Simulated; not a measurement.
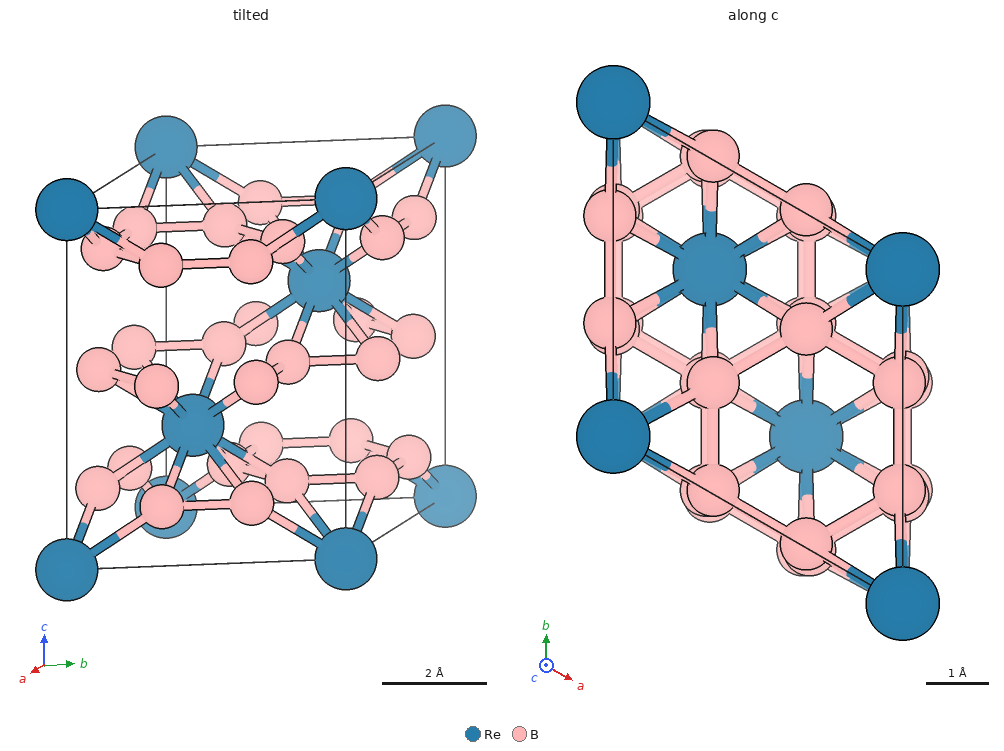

Structure drawing (ball-and-stick), viewed slightly off an axis and along the c axis. The conventional unit cell is outlined; an atom on or near a face, edge or corner is repeated at each equivalent position. Cell: a = 5.47 Å, b = 5.47 Å, c = 7.17 Å, α = 90.00°, β = 90.00°, γ = 120.00°.

The cell started as a random cell made by a generator, so it need not be a real form of the compound. Earlier steps of the study, as a rule a relaxation of our own, may have changed the cell and positions, so they can lie some per cent off the listed ones. The program was used for an electronic-structure calculation on it.

Question: What is this?

Answer: Its composition is ReB₆. It is rhombohedral (trigonal R), space group R-3m (No. 166). Content of the cell: 3 Re, 18 B (Z = 3).

Method used: DFT PBE, scalar-relativistic, plane waves, PAW. It ran with plane-wave cutoff 420 eV, k-points about 0.13 Å⁻¹ apart, Gaussian smearing of 0.1 eV, no spin polarisation.

Question: What does the calculation say: metal or gapped?

Answer: A metal: bands cross the Fermi level.

Question: State the Bader charges by element.

Answer: Re +0.54 e; B -0.09 e.

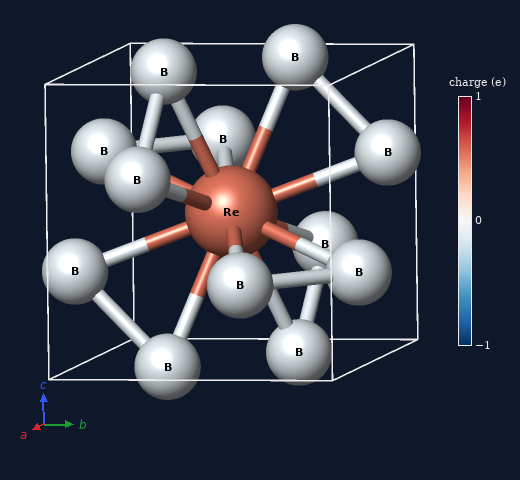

The atoms coloured by those charges. The run's cell of 7 atoms is drawn, so axes and origin can differ from the first picture.

Question: Is this an equilibrium geometry for the method given?

Answer: Yes. All forces vanish to within 0.01 eV/Å. The pressure is 0.0 GPa, close to zero.

Run time: the PBE single point behind this (7 atoms in its input) took 72 s of wall time on one thread of Intel Xeon 6975P-C (Granite Rapids), with a peak memory of 0.71 GiB. The command was `dft run input.yaml --threads 1 --pin off --max-ram 2560MiB --backend cpu --events-out ev --progress --plain --runs-dir out`. The host was shared with other jobs. The program was a development build.
